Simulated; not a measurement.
**LuH3: a trial structure relaxed**

Aim: relax a trial structure of LuH3 and see where it ends.

Method: DFT PBE, scalar-relativistic, plane waves, PAW.

**1. The structure to begin with**

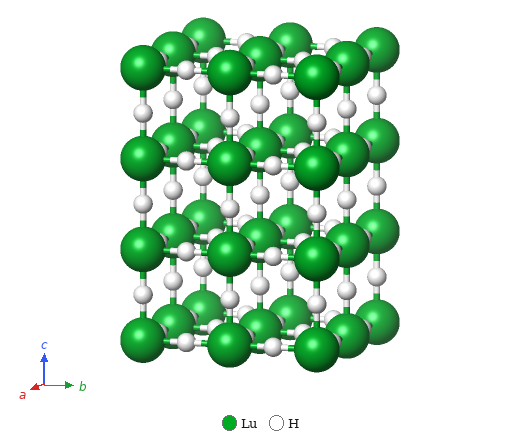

Start, viewed slightly off an axis; lutetium green, hydrogen white. 2×2×3 cells are drawn. Atoms on the faces are drawn again on the opposite ones.

Structure file:

```cif
data_structure
_symmetry_space_group_name_H-M 'Pm-3m'
_symmetry_Int_Tables_number 221
_cell_length_a 2.8437
_cell_length_b 2.8437
_cell_length_c 2.8437
_cell_angle_alpha 90.000
_cell_angle_beta 90.000
_cell_angle_gamma 90.000
_cell_volume 23.00
loop_
_atom_site_label
_atom_site_type_symbol
_atom_site_symmetry_multiplicity
_atom_site_Wyckoff_symbol
_atom_site_fract_x
_atom_site_fract_y
_atom_site_fract_z
_atom_site_occupancy
Lu1 Lu 1 a 0.00000 0.00000 0.00000 1
H1 H 3 d 0.50000 0.00000 0.00000 1
```

The cell is invented: random cell by space group and Wyckoff sites (Pm-3m, No. 221). The dimensions are guesses.

**2. A first look at the guess**

input.yaml

```yaml
crystal:
  lattice:
    - [2.84371501, 0.0, 0.0]
    - [0.0, 2.84371501, 0.0]
    - [0.0, 0.0, 2.84371501]
  atoms:
    - { symbol: Lu, position: [0.0, 0.0, 0.0] }
    - { symbol: H, position: [0.5, 0.0, 0.0] }
    - { symbol: H, position: [0.0, 0.5, 0.0] }
    - { symbol: H, position: [0.0, 0.0, 0.5] }
basis:
  ecutwfc: 420
kpoints:
  mp_grid: { grid: [6, 6, 6] }
hamiltonian:
  xc: pbe
scf:
  occupations: { method: gaussian, width: 0.1 }
  lower_state_search: "off"
output:
  forces: true
  stress: true
  eigenvalues: true
```

Started as:

```sh
$ dft run input.yaml --threads 1 --pin off --max-ram 2048MiB --backend cpu --events-out ev --progress --plain --runs-dir out
```

Log, shortened:

```text
[...]
SCF converged after 7 iterations
Free energy (F): -14766.297832 eV
[...]
E sigma→0 (E₀):  -14766.296540 eV
Entropy (-TS):   -0.002583 eV (-0.646 meV/atom)
Fermi energy:    17.988418 eV
[...]
--- Forces (eV/Å), atoms counted from 1 ---
  atom   1  Lu    -0.00000000    -0.00000000     0.00000000
  atom   2  H      0.00000000     0.00000000     0.00000000
  atom   3  H      0.00000000    -0.00000000     0.00000000
  atom   4  H      0.00000000    -0.00000000    -0.00000000
[...]
--- Stress (GPa, compression-positive) ---
      200.333758       0.000000       0.000000
        0.000000     200.333758       0.000000
        0.000000       0.000000     200.333758
  P = ⅓ Tr σ = 200.3338 GPa (2003.338 kbar)
--- Band table (eV; the first three rows and the last of 20) ---
  k-point 0: bands = ["-37.3247", "-7.4970", "-7.4970", "-7.4970", "8.5751", "9.5087", "9.5087", "13.7281", "13.7281", "13.7281", "13.7335", "13.7335", "13.7335", "13.9574", "27.1174", "27.1174", "27.1174", "30.2218"]
[...]
```

It took 0.76 s on 1 thread of Arm Neoverse V2, shared host; peak memory 0.26 GiB.

The probe gives pressure 200.3 GPa, largest force 0.00 eV/Å, gap on this mesh none (metal). A cheap, loose relaxation comes first.

**3. A loose first relaxation**

input.yaml: that of step 2 with these lines changed.

```diff
@@ -23 +23,6 @@
   eigenvalues: true
+relax:
+  adjacent_minimum: "off"
+  f_tol: 0.04
+  max_steps: 70
+  cell: { stress_tol: 0.4 }
```

Started as:

```sh
$ dft run input.yaml --threads 1 --pin off --max-ram 2048MiB --backend cpu --events-out ev --progress --plain --runs-dir out
```

Log:

```text
Warning: RAYON_NUM_THREADS=1 ignored (pool sized by the plan → 1); use --threads N
Engine: dft, aarch64-unknown-linux-gnu
Pseudopotentials: kind: paw
Pseudopotential: Lu, paw, valence charge 25, recommended cutoff 420 eV (normal), Lu.paw
Pseudopotential: H, paw, valence charge 1, recommended cutoff 420 eV (normal), H.paw
Functional definition: PBE
  parameter kappa = 0.804
  parameter beta = 0.06672455060314922
  exchange = pbe_x(kappa = kappa, mu = beta*pi^2/3)
  correlation = pbe_c(beta = beta)
Crystal: 4 atoms, lattice volume = 22.996 Å³
Basis set: ecut = 420 eV, 461 PW (Γ), exchange–correlation on 40×40×40 points (8 copies of the dense FFT grid, shifted against one another)
Bands: 18, of which v1, the nominal top of the filled ones, is band 14 counted from 1 (13 counted from 0)
Symmetry: 48 space group operations
Space group: Pm-3m (ITA 221), of the structure as read, at distance tolerance 2.8e-5 Å
k-points: 20 of 216
Non-local potential: Lu, projectors of the file, l = 0: 3, l = 1: 2, l = 2: 2, l = 3: 3
Non-local potential: H, projectors of the file, l = 0: 2, l = 1: 1
PAW form: soft (Blöchl's): semilocal exchange-correlation on the pseudo side does not see the compensation charge
PAW one-centre angular grid: Lu, 590 points (default); XC on 64 Gauss nodes
PAW one-centre angular grid: H, 110 points (default); XC on 64 Gauss nodes
Initial density: superposition of atomic densities (neutral atoms: chi_scale 0, normalization atom), corrected by the library's trained network
Initial wavefunctions: pseudopotential atomic-orbital guess
Functional: x = pbe(κ = 0.804, μ = 0.2195149727645171), c = pbe(β = 0.06672455060314922)
SCF iter   1: F=—  HF=-14766.313293 eV  |F-HF|=—  |Δ(HF+E_count)|=         —  Δρ=1.80e-2  dr2=4.33e-2  ethr=1.77e-3  ⟨swp⟩=5.8  Hψ=2318  notcnv=0
preconditioner: auto → none  [insulator: Δε(μ)=0.398 eV  Ē_g=15.394 eV  σ=0.100 eV  W_gap=0.76  n_scr=6 (ndim 8)  ℏωp=39.5 eV  f_vac=0.000  D(μ)=0.52/eV (n_scr^D=0)  ε∞_Penn≈7.6]
SCF iter   2: F=—  HF=-14766.305651 eV  |F-HF|=—  |Δ(HF+E_count)|=   7.64e-3  Δρ=8.42e-3  dr2=1.25e-2  ethr=1.55e-4  ⟨swp⟩=3.0  Hψ=951  notcnv=0  defer=2
SCF iter   3: F=—  HF=-14766.298973 eV  |F-HF|=—  |Δ(HF+E_count)|=   6.68e-3  Δρ=5.84e-3  dr2=4.00e-3  ethr=4.47e-5  ⟨swp⟩=3.0  Hψ=923  notcnv=0  defer=2
SCF iter   4: F=—  HF=-14766.297706 eV  |F-HF|=—  |Δ(HF+E_count)|=   1.27e-3  Δρ=1.95e-3  dr2=2.98e-4  ethr=1.43e-5  ⟨swp⟩=2.4  Hψ=842  notcnv=0  defer=2
SCF iter   5: F=—  HF=-14766.297850 eV  |F-HF|=—  |Δ(HF+E_count)|=   1.44e-4  Δρ=3.44e-4  dr2=7.73e-6  ethr=1.06e-6  ⟨swp⟩=2.7  Hψ=677  notcnv=0  defer=2
SCF iter   6: F=—  HF=-14766.297832 eV  |F-HF|=—  |Δ(HF+E_count)|=   1.77e-5  Δρ=4.98e-5  dr2=1.66e-7  ethr=2.76e-8  ⟨swp⟩=3.0  Hψ=831  notcnv=0  defer=2
SCF iter   7: F=-14766.297832 eV  HF=-14766.297832 eV  |F-HF|=4.95e-10  |Δ(HF+E_count)|=   1.32e-8  Δρ=3.78e-6  dr2=1.37e-9  ethr=3.57e-10  ⟨swp⟩=9.2  Hψ=2312  notcnv=0
SCF 1 converged in 7 iterations: F = -14766.297832 eV  dr2 = 1.37e-9
relax step   1: F+E_penalty+E_count = -14766.29783203 eV  Δ(F+E_penalty+E_count) = +0.000e0 eV  max|allowed force component| = 2.311e-31 eV/Å  Δτ_max = 0.0000 Å  P = +200.334 GPa  Ω = 22.996 Å³  (7 SCF iters, dr2 threshold 1.00e-7 eV, accepted)
Crystal: 4 atoms, lattice volume = 26.526 Å³
Basis set: ecut = 420 eV, 485 PW (Γ), exchange–correlation on 40×40×40 points (8 copies of the dense FFT grid, shifted against one another)
Initial density: handed on by an earlier stage of this run
Initial wavefunctions: those handed on with the density
iter 1 solved again at ethr=8.42e-4 eV; its pass at ethr=3.10e-3 eV (dr2=2.36e-1 eV) is discarded
SCF iter   1: F=—  HF=-14770.126159 eV  |F-HF|=—  |Δ(HF+E_count)|=         —  Δρ=3.64e-2  dr2=2.36e-1  ethr=8.42e-4  ⟨swp⟩=1.5  Hψ=3446  notcnv=0
preconditioner: auto → none  [insulator: Δε(μ)=0.238 eV  Ē_g=14.940 eV  σ=0.100 eV  W_gap=0.74  n_scr=6 (ndim 8)  ℏωp=36.8 eV  f_vac=0.000  D(μ)=0.52/eV (n_scr^D=0)  ε∞_Penn≈7.1]
SCF iter   2: F=—  HF=-14770.132937 eV  |F-HF|=—  |Δ(HF+E_count)|=   6.78e-3  Δρ=2.68e-2  dr2=1.52e-1  ethr=8.42e-4  ⟨swp⟩=3.6  Hψ=1048  notcnv=0
SCF iter   3: F=—  HF=-14770.040294 eV  |F-HF|=—  |Δ(HF+E_count)|=   9.26e-2  Δρ=6.92e-3  dr2=7.79e-3  ethr=5.43e-4  ⟨swp⟩=3.8  Hψ=1161  notcnv=0  defer=2
SCF iter   4: F=—  HF=-14770.038085 eV  |F-HF|=—  |Δ(HF+E_count)|=   2.21e-3  Δρ=2.20e-3  dr2=8.93e-4  ethr=2.78e-5  ⟨swp⟩=3.0  Hψ=1093  notcnv=0  defer=2
SCF iter   5: F=—  HF=-14770.039966 eV  |F-HF|=—  |Δ(HF+E_count)|=   1.88e-3  Δρ=5.29e-3  dr2=4.78e-3  ethr=3.19e-6  ⟨swp⟩=3.1  Hψ=938  notcnv=0  defer=2  recentre
SCF iter   6: F=—  HF=-14770.038440 eV  |F-HF|=—  |Δ(HF+E_count)|=   1.53e-3  Δρ=8.21e-4  dr2=1.24e-4  ethr=3.19e-6  ⟨swp⟩=3.0  Hψ=914  notcnv=0  defer=2
SCF iter   7: F=—  HF=-14770.038582 eV  |F-HF|=—  |Δ(HF+E_count)|=   1.42e-4  Δρ=2.12e-4  dr2=7.85e-6  ethr=4.43e-7  ⟨swp⟩=2.9  Hψ=811  notcnv=0  defer=2
SCF iter   8: F=-14770.038591 eV  HF=-14770.038591 eV  |F-HF|=1.92e-7  |Δ(HF+E_count)|=   8.52e-6  Δρ=3.90e-5  dr2=1.08e-7  ethr=1.43e-9  ⟨swp⟩=9.1  Hψ=2923  notcnv=0
SCF 2 converged in 8 iterations: F = -14770.038591 eV  dr2 = 1.08e-7
relax step   2: F+E_penalty+E_count = -14770.03859103 eV  Δ(F+E_penalty+E_count) = -3.741e0 eV  max|allowed force component| = 1.446e-31 eV/Å  Δτ_max = 0.0000 Å  P = +144.458 GPa  Ω = 26.526 Å³  energy of the carried Pulay correction = -2.158e-2 eV  (8 SCF iters, dr2 threshold 4.00e-7 eV, accepted)
Crystal: 4 atoms, lattice volume = 30.400 Å³
Basis set: ecut = 420 eV, 619 PW (Γ), exchange–correlation on 40×40×40 points (8 copies of the dense FFT grid, shifted against one another)
iter 1 solved again at ethr=6.44e-4 eV; its pass at ethr=3.10e-3 eV (dr2=1.80e-1 eV) is discarded
SCF iter   1: F=—  HF=-14773.026192 eV  |F-HF|=—  |Δ(HF+E_count)|=         —  Δρ=2.99e-2  dr2=1.78e-1  ethr=6.44e-4  ⟨swp⟩=1.2  Hψ=3292  notcnv=0
preconditioner: auto → none  [insulator: Δε(μ)=0.302 eV  Ē_g=14.310 eV  σ=0.100 eV  W_gap=0.78  n_scr=6 (ndim 8)  ℏωp=34.3 eV  f_vac=0.022  D(μ)=0.56/eV (n_scr^D=0)  ε∞_Penn≈6.8]
SCF iter   2: F=—  HF=-14773.015480 eV  |F-HF|=—  |Δ(HF+E_count)|=   1.07e-2  Δρ=1.87e-2  dr2=9.15e-2  ethr=6.35e-4  ⟨swp⟩=3.0  Hψ=1055  notcnv=0
SCF iter   3: F=—  HF=-14772.961644 eV  |F-HF|=—  |Δ(HF+E_count)|=   5.38e-2  Δρ=7.52e-3  dr2=1.07e-2  ethr=3.27e-4  ⟨swp⟩=3.5  Hψ=1161  notcnv=0
SCF iter   4: F=—  HF=-14772.958284 eV  |F-HF|=—  |Δ(HF+E_count)|=   3.36e-3  Δρ=1.05e-3  dr2=2.12e-4  ethr=3.81e-5  ⟨swp⟩=3.2  Hψ=944  notcnv=0
SCF iter   5: F=—  HF=-14772.958934 eV  |F-HF|=—  |Δ(HF+E_count)|=   6.50e-4  Δρ=1.01e-3  dr2=1.95e-4  ethr=7.55e-7  ⟨swp⟩=3.2  Hψ=936  notcnv=0
SCF iter   6: F=—  HF=-14772.958844 eV  |F-HF|=—  |Δ(HF+E_count)|=   9.02e-5  Δρ=2.62e-4  dr2=1.25e-5  ethr=6.95e-7  ⟨swp⟩=3.8  Hψ=939  notcnv=0
SCF iter   7: F=-14772.958838 eV  HF=-14772.958838 eV  |F-HF|=7.81e-8  |Δ(HF+E_count)|=   5.16e-6  Δρ=1.36e-5  dr2=2.82e-8  ethr=1.43e-9  ⟨swp⟩=7.8  Hψ=2793  notcnv=0
SCF 3 converged in 7 iterations: F = -14772.958838 eV  dr2 = 2.82e-8
relax step   3: F+E_penalty+E_count = -14772.95883839 eV  Δ(F+E_penalty+E_count) = -2.920e0 eV  max|allowed force component| = 3.236e-32 eV/Å  Δτ_max = 0.0000 Å  P = +102.941 GPa  Ω = 30.400 Å³  energy of the carried Pulay correction = -4.201e-2 eV  (7 SCF iters, dr2 threshold 4.00e-7 eV, accepted)
[... from here on, the SCF cycles and remarks between the steps are left out ...]
relax step   4: F+E_penalty+E_count = -14775.29211840 eV  Δ(F+E_penalty+E_count) = -2.333e0 eV  max|allowed force component| = 2.311e-32 eV/Å  Δτ_max = 0.0000 Å  P = +75.087 GPa  Ω = 34.677 Å³  energy of the carried Pulay correction = -6.144e-2 eV  (8 SCF iters, dr2 threshold 4.00e-7 eV, accepted)
relax step   5: F+E_penalty+E_count = -14777.12040144 eV  Δ(F+E_penalty+E_count) = -1.828e0 eV  max|allowed force component| = 7.961e-32 eV/Å  Δτ_max = 0.0000 Å  P = +50.721 GPa  Ω = 39.414 Å³  energy of the carried Pulay correction = -7.996e-2 eV  (7 SCF iters, dr2 threshold 4.00e-7 eV, accepted)
relax step   6: F+E_penalty+E_count = -14778.32141723 eV  Δ(F+E_penalty+E_count) = -1.201e0 eV  max|allowed force component| = 2.465e-32 eV/Å  Δτ_max = 0.0000 Å  P = +26.960 GPa  Ω = 44.429 Å³  energy of the carried Pulay correction = -9.686e-2 eV  (8 SCF iters, dr2 threshold 4.00e-7 eV, accepted)
relax step   7: F+E_penalty+E_count = -14778.75646992 eV  Δ(F+E_penalty+E_count) = -4.351e-1 eV  max|allowed force component| = 2.992e-32 eV/Å  Δτ_max = 0.0000 Å  P = -0.532 GPa  Ω = 49.855 Å³  energy of the carried Pulay correction = -1.127e-1 eV  (7 SCF iters, dr2 threshold 4.00e-7 eV, accepted)
relax step   8: F+E_penalty+E_count = -14778.75695597 eV  Δ(F+E_penalty+E_count) = -4.861e-4 eV  max|allowed force component| = 4.057e-32 eV/Å  Δτ_max = 0.0000 Å  P = +0.075 GPa  Ω = 49.738 Å³  energy of the carried Pulay correction = -1.124e-1 eV  (5 SCF iters, dr2 threshold 4.00e-7 eV, accepted)
relax step   9: F+E_penalty+E_count = -14779.72150418 eV  Δ(F+E_penalty+E_count) = -9.645e-1 eV  max|allowed force component| = 6.741e-32 eV/Å  Δτ_max = 0.0000 Å  P = +23.293 GPa  Ω = 49.738 Å³  stress off target by 2.33e1 GPa  SCF on the basis re-selected at this cell (its energy is not comparable with the rows above)  (9 SCF iters)
relax step  10: F+E_penalty+E_count = -14780.23290996 eV  Δ(F+E_penalty+E_count) = -5.114e-1 eV  max|allowed force component| = 7.396e-32 eV/Å  Δτ_max = 0.0000 Å  P = +15.316 GPa  Ω = 54.069 Å³  energy of the carried Pulay correction = -4.958e-3 eV  (8 SCF iters, dr2 threshold 4.00e-7 eV, accepted)
relax step  11: F+E_penalty+E_count = -14780.65251112 eV  Δ(F+E_penalty+E_count) = -4.196e-1 eV  max|allowed force component| = 4.712e-32 eV/Å  Δτ_max = 0.0000 Å  P = +7.358 GPa  Ω = 60.292 Å³  energy of the carried Pulay correction = -1.473e-2 eV  (8 SCF iters, dr2 threshold 4.00e-7 eV, accepted)
relax step  12: F+E_penalty+E_count = -14780.81908261 eV  Δ(F+E_penalty+E_count) = -1.666e-1 eV  max|allowed force component| = 1.709e-30 eV/Å  Δτ_max = 0.0000 Å  P = +1.846 GPa  Ω = 66.744 Å³  energy of the carried Pulay correction = -2.621e-2 eV  (9 SCF iters, dr2 threshold 4.00e-7 eV, accepted)
relax step  13: F+E_penalty+E_count = -14780.83054033 eV  Δ(F+E_penalty+E_count) = -1.146e-2 eV  max|allowed force component| = 2.285e-32 eV/Å  Δτ_max = 0.0000 Å  P = -0.050 GPa  Ω = 69.714 Å³  energy of the carried Pulay correction = -3.090e-2 eV  (8 SCF iters, dr2 threshold 4.00e-7 eV, accepted)
Basis set: ecut = 420 eV, 1357 PW (Γ), exchange–correlation on 60×60×60 points (8 copies of the dense FFT grid, shifted against one another)
iter 1 solved again at ethr=6.64e-7 eV; its pass at ethr=3.10e-3 eV (dr2=1.86e-4 eV) is discarded
SCF iter   1: F=—  HF=-14780.860718 eV  |F-HF|=—  |Δ(HF+E_count)|=         —  Δρ=1.66e-3  dr2=2.07e-4  ethr=6.64e-7  ⟨swp⟩=3.8  Hψ=3104  notcnv=0
preconditioner: auto → Resta (q_TF=auto, 2.343 Å⁻¹)  ε∞=4.1  [insulator: Δε(μ)=2.671 eV  Ē_g=12.912 eV  σ=0.100 eV  W_gap=1.00  n_scr=18 (ndim 8)  ℏωp=22.7 eV  f_vac=0.271  D(μ)=0.00/eV (n_scr^D=0)  ε∞_Penn≈4.1]
SCF iter   2: F=—  HF=-14780.868104 eV  |F-HF|=—  |Δ(HF+E_count)|=   7.39e-3  Δρ=8.60e-4  dr2=5.27e-5  ethr=6.64e-7  ⟨swp⟩=2.0  Hψ=560  notcnv=0
SCF iter   3: F=—  HF=-14780.870787 eV  |F-HF|=—  |Δ(HF+E_count)|=   2.68e-3  Δρ=3.01e-4  dr2=1.05e-5  ethr=1.88e-7  ⟨swp⟩=2.2  Hψ=659  notcnv=0
SCF iter   4: F=—  HF=-14780.871037 eV  |F-HF|=—  |Δ(HF+E_count)|=   2.50e-4  Δρ=2.54e-5  dr2=1.66e-7  ethr=3.76e-8  ⟨swp⟩=2.6  Hψ=754  notcnv=0
SCF iter   5: F=—  HF=-14780.871039 eV  |F-HF|=—  |Δ(HF+E_count)|=   2.04e-6  Δρ=7.21e-6  dr2=2.48e-8  ethr=5.91e-10  ⟨swp⟩=2.2  Hψ=663  notcnv=0
SCF iter   6: F=—  HF=-14780.871040 eV  |F-HF|=—  |Δ(HF+E_count)|=   6.39e-8  Δρ=1.94e-6  dr2=5.77e-9  ethr=8.85e-11  ⟨swp⟩=2.0  Hψ=633  notcnv=0
SCF iter   7: F=-14780.871040 eV  HF=-14780.871040 eV  |F-HF|=8.89e-10  |Δ(HF+E_count)|=   1.77e-8  Δρ=7.28e-7  dr2=3.68e-10  ethr=9.14e-12  ⟨swp⟩=7.0  Hψ=2036  notcnv=0
SCF 14 converged in 7 iterations: F = -14780.871040 eV  dr2 = 3.68e-10
relax step  14: F+E_penalty+E_count = -14780.87103953 eV  Δ(F+E_penalty+E_count) = -4.050e-2 eV  max|allowed force component| = 7.755e-32 eV/Å  Δτ_max = 0.0000 Å  P = +0.195 GPa  Ω = 69.714 Å³  stress off target by 1.95e-1 GPa  SCF on the basis re-selected at this cell (its energy is not comparable with the rows above)  (7 SCF iters)
basis re-selected at this cell: Δ(F+E_penalty+E_count) = -4.050e-2 eV, ΔP = +0.245 GPa vs the last step (what re-selecting the basis moved, of the pressure what is left beyond the Pulay correction that the steps carried, after the strain that the cell walked since its last selection, with what the two solves' SCF thresholds leave and, on support functions, any second-order correction that the steps lacked; it is no measure of the basis error at this ecutwfc). The dense FFT grid was sized anew with the basis: this SCF ran on 30×30×30 points, the steps before it on 25×25×25, so part of this shift can come from that change (see relax.cell in the input reference). This SCF's stress stands 1.95e-1 GPa from its target on what of the cell is left free (relax.cell.stress_tol is 4.00e-1 GPa) and its largest allowed force component is 7.76e-32 eV/Å (relax.f_tol is 4.00e-2 eV/Å): within both
SCF converged after 7 iterations
Free energy (F): -14780.871040 eV
Harris-Foulkes:  -14780.871040 eV  (|F-HF|=8.89e-10)
Internal energy: -14780.871040 eV  (E = F + TS)
E sigma→0 (E₀):  -14780.871040 eV
Fermi energy:    3.507668 eV
--- Per-component energies (eV) ---
  E_band       = -253.580938
  E_kinetic    = 457.220020
  E_local      = -8749.838031  (includes V_loc(G=0)·N_el)
  E_nonlocal   = 580.587336
  E_hartree    = 3699.343482
  E_xc         = -244.530239
  E_vxc        = -292.029144  (∫ρ·V_xc dr)
  E_paw        = -7375.294865  (= ΣΔE_a)
  E_vpaw       = 351.795065  (= ΣTr[D̂ρ^β])
  E_aug_tail   = -0.003700  (compensation charges beyond the density's cutoff)
  E_ewald      = -3148.355043
  E_smearing   = -0.000000  (= −TS)
  E_closure    = 0.000000  (closes the sum)
  Σ components = -14780.871040   (vs F -14780.871040, Δ=0.00e0)
--- Forces (eV/Å), atoms counted from 1 ---
  atom   1  Lu     0.00000000     0.00000000    -0.00000000
  atom   2  H     -0.00000000    -0.00000000     0.00000000
  atom   3  H      0.00000000     0.00000000     0.00000000
  atom   4  H     -0.00000000    -0.00000000     0.00000000
  max |Σ_I F_I| component: 1.03e-31 eV/Å
--- Stress (GPa, compression-positive) ---
        0.195225       0.000000       0.000000
        0.000000       0.195225       0.000000
        0.000000      -0.000000       0.195225
  P = ⅓ Tr σ = 0.1952 GPa (1.952 kbar)
--- Band table (eV; the first three rows and the last of 20) ---
  k-point 0: bands = ["-52.3487", "-22.9867", "-22.9867", "-22.9867", "-2.0224", "-1.0505", "-1.0435", "-1.0435", "-1.0435", "-1.0293", "-1.0293", "-1.0293", "0.4166", "0.4166", "8.2326", "8.2326", "8.2326", "10.5583"]
  k-point 1: bands = ["-52.3485", "-23.0042", "-22.9859", "-22.9859", "-1.8112", "-1.0509", "-1.0451", "-1.0444", "-1.0422", "-1.0422", "-1.0282", "-1.0282", "0.4468", "0.6102", "7.8154", "7.8154", "8.2568", "9.1690"]
  k-point 2: bands = ["-52.3479", "-23.0389", "-22.9844", "-22.9844", "-1.3739", "-1.0733", "-1.0518", "-1.0461", "-1.0401", "-1.0401", "-1.0254", "-1.0254", "0.5085", "1.0810", "7.2486", "7.2486", "8.0749", "8.3060"]
  k-point 19: bands = ["-52.3456", "-23.0490", "-23.0490", "-23.0490", "-1.1199", "-1.1199", "-1.1199", "-1.0572", "-1.0335", "-1.0335", "-1.0335", "2.1709", "2.1709", "2.1709", "5.3530", "5.3530", "5.3530", "7.7357"]
--- Relaxed structure (12 steps of the walk, 12 accepted, 2 SCFs on fresh bases) ---
  F+E_penalty+E_count = -14780.87103953 eV   max|allowed force component| = 7.755e-32 eV/Å   (the final SCF, on the basis selected at the relaxed cell)
  cell:  # Å, volume = 69.7140 Å³
    - [4.115665770932113, -4.492833448390847e-33, 2.5679065925163118e-34]
    - [-1.9249268558745334e-33, 4.115665770932114, 1.0271626370065257e-33]
    - [4.365441207277735e-33, 7.703719777548943e-34, 4.115665770932113]
  atoms:
    - { symbol: Lu, position: [-5.451332241107646e-50, -8.113360323645655e-50, 1.6917927644816816e-50] }
    - { symbol: H, position: [0.5, -1.7105694144590052e-49, -1.6036588260553174e-49] }
    - { symbol: H, position: [-1.8388621205434306e-48, 0.5, -2.565854121688508e-49] }
    - { symbol: H, position: [-2.1382117680737565e-48, -2.1382117680737565e-49, 0.5] }
```

Run time: 16 s. Hardware: 1 thread of Arm Neoverse V2, shared host; peak memory 0.32 GiB.

Relaxation path:

| step | energy from step 1 (eV/cell) | largest force component (eV/Å) | pressure (GPa) | volume (Å³) |
| --- | --- | --- | --- | --- |
| 1 | 0.0000 | 0.0000 | 200.33 | 23.00 |
| 2 | -3.7408 | 0.0000 | 144.46 | 26.53 |
| 3 | -6.6610 | 0.0000 | 102.94 | 30.40 |
| 4 | -8.9943 | 0.0000 | 75.09 | 34.68 |
| 5 | -10.8226 | 0.0000 | 50.72 | 39.41 |
| 6 | -12.0236 | 0.0000 | 26.96 | 44.43 |
| 7 | -12.4586 | 0.0000 | -0.53 | 49.85 |
| 8 | -12.4591 | 0.0000 | 0.07 | 49.74 |
| 9 | -13.4237 | 0.0000 | 23.29 | 49.74 |
| 10 | -13.9351 | 0.0000 | 15.32 | 54.07 |
| 11 | -14.3547 | 0.0000 | 7.36 | 60.29 |
| 12 | -14.5213 | 0.0000 | 1.85 | 66.74 |
| 13 | -14.5327 | 0.0000 | -0.05 | 69.71 |
| 14 | -14.5732 | 0.0000 | 0.20 | 69.71 |

Step 1 is the start. Steps 9, 14 each repeat the geometry before them on a plane-wave basis chosen anew, so the energy can jump there without any move.

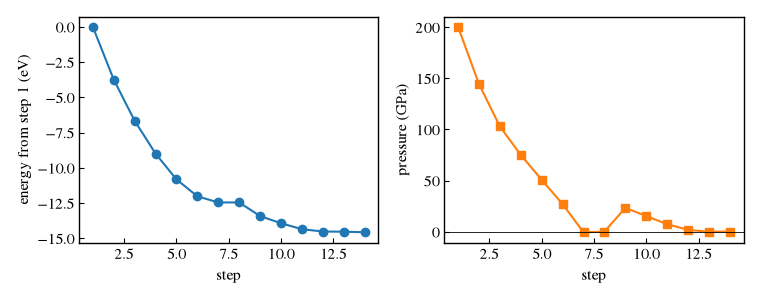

Energy and pressure along the relaxation.

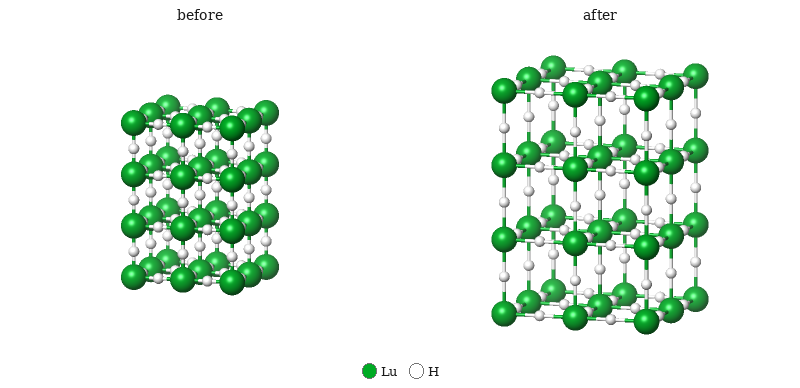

The structure before (left) and after (right) the relaxation, drawn at the same scale.

|  | before | after | change |
| --- | --- | --- | --- |
| a (Å) | 2.844 | 4.116 | +44.7 % |
| b (Å) | 2.844 | 4.116 | +44.7 % |
| c (Å) | 2.844 | 4.116 | +44.7 % |
| volume (Å³/atom) | 5.75 | 17.43 | +203.2 % |
| shortest distance (Å) | 1.422 | 2.058 | +44.7 % |
| space group (0.01 Å) | Pm-3m | Pm-3m | same |

The run keeps the 48 symmetry operations of the start, so it could not have lowered the symmetry.

(Continued in part 2 of 2.)
